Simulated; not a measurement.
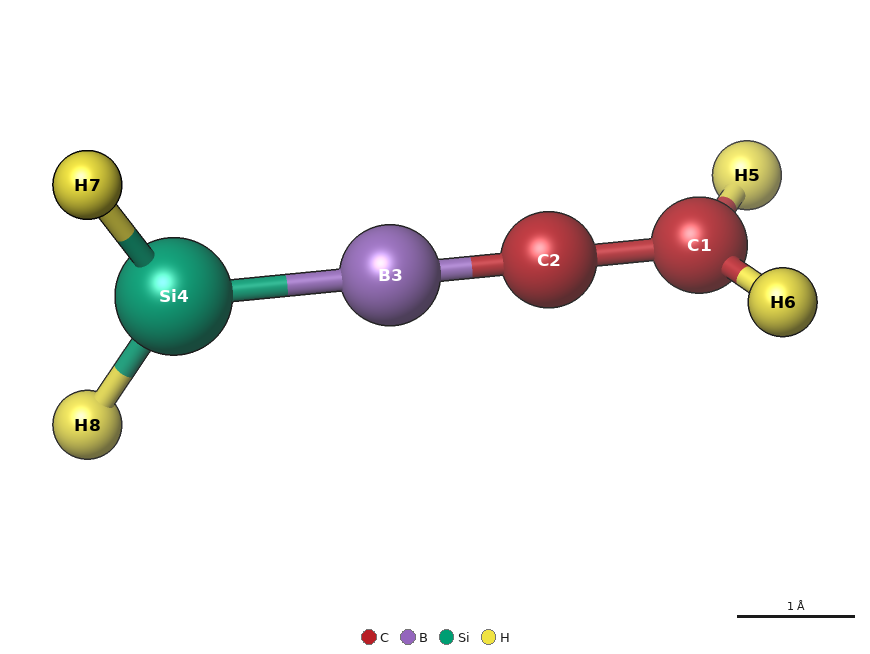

Orthographic view. Distant atoms are faded towards the background colour. The species has charge +1 and is a spin singlet. The geometry was computed by an optimisation with PBE0-D4/def2-TZVP. No frequency run is at hand to confirm it as a minimum.

Give the distance matrix in Å.

| atom | C1 | C2 | B3 | Si4 | H5 | H6 | H7 | H8 |
| --- | --- | --- | --- | --- | --- | --- | --- | --- |
| C1 | 0.00 |  |  |  |  |  |  |  |
| C2 | 1.30 | 0.00 |  |  |  |  |  |  |
| B3 | 2.68 | 1.38 | 0.00 |  |  |  |  |  |
| Si4 | 4.55 | 3.25 | 1.87 | 0.00 |  |  |  |  |
| H5 | 1.09 | 2.09 | 3.38 | 5.21 | 0.00 |  |  |  |
| H6 | 1.09 | 2.09 | 3.38 | 5.21 | 1.86 | 0.00 |  |  |
| H7 | 5.45 | 4.20 | 2.91 | 1.47 | 6.08 | 6.08 | 0.00 |  |
| H8 | 5.45 | 4.19 | 2.91 | 1.47 | 6.08 | 6.08 | 2.54 | 0.00 |

Time and hardware: the PBE0-D4/def2-TZVP run behind this (8 atoms in its input) took 20 s of wall time on 2 threads of Intel Xeon Platinum 8488C. The host was shared with other jobs. The program was a development build.
